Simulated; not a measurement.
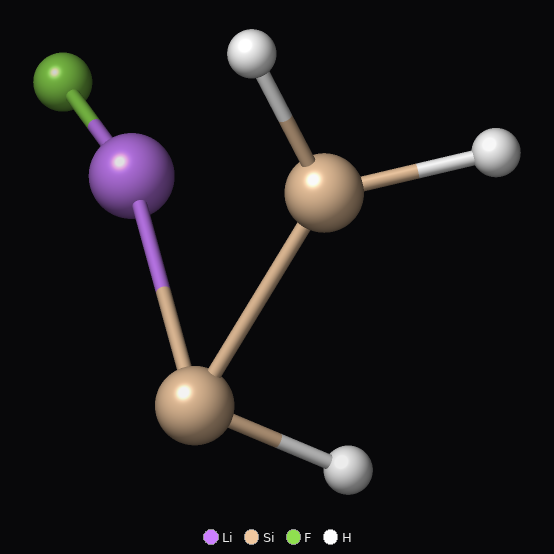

Charge −1, singlet. The geometry was computed by an optimisation with PBE0-D4/def2-TZVPD. No frequency run is at hand to confirm it as a minimum. Properties computed with RKS PBE0-D4/def2-TZVPPD.

Predict the main results.

The species is FH3LiSi2(-).
- HOMO energy (Kohn–Sham orbital): −1.91 eV
- dispersion correction: −14.1 kJ/mol

Cost: the PBE0-D4/def2-TZVPPD run behind this (7 atoms in its input) took 4.4 s of wall time on 2 threads of Arm Neoverse V1. The host was shared, and the program was a development build.
